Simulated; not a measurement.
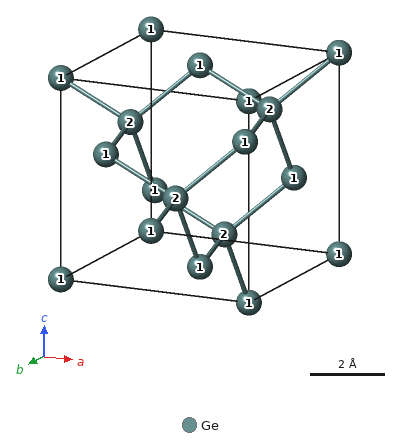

The structure as given in the input (ball-and-stick view of the cell 4 times as large as that of the calculation, set on its symmetry axes, seen at an oblique angle; atoms are numbered from 1 in the order of the input). Near neighbours in the crystal (not all of them lie inside the picture): Ge has 4 Ge at 2.46 Å.

**Run report: Ge, single-point calculation**

- system: Ge (Fd-3m, 2 atoms in the cell)
- method: DFT, PBEsol, plane waves, PAW

The structure was built on a prototype by a generator. The geometry comes from this level: r2SCAN.

**Input file**
```yaml
crystal:
  lattice:
    - [0.0, 2.8368735118, 2.8368735118]
    - [2.8368735118, 0.0, 2.8368735118]
    - [2.8368735118, 2.8368735118, 0.0]
  atoms:
    - { symbol: Ge, position: [0.0, 0.0, 0.0] }
    - { symbol: Ge, position: [0.25, 0.25, 0.25] }
kpoints:
  mp_grid: { grid: [0, 4, 4] }
hamiltonian:
  xc: pbesol
scf:
  occupations: { method: fermi_dirac, width: 0.02 }
  n_extra_bands: 4
output:
  forces: true
  stress: true
  eigenvalues: true
```

Run as:
```bash
dft run input.yaml --threads 4 --pin off --max-ram 3686MiB --backend cpu --events-out ev --progress --plain --runs-dir out
```

**What the program printed**
```
Error: invalid value for `kpoints.mp_grid.grid`: each dimension must be in 1..=255
```

**Outcome**

- outcome: refused by the program
- space group (tolerance 0.01 Å): Fd-3m (227)
- hardware: 4 CPU threads, shared host

**Diagnosis**

Some settings of this run were drawn to be unusual or wrong. The program refused the input: “invalid value for `kpoints.mp_grid.grid`: each dimension must be in 1..=255”

Cost: the run behind this (2 atoms in its input) lasted 0.14 s of wall time on 4 threads (processor not recorded). The program was a development build.
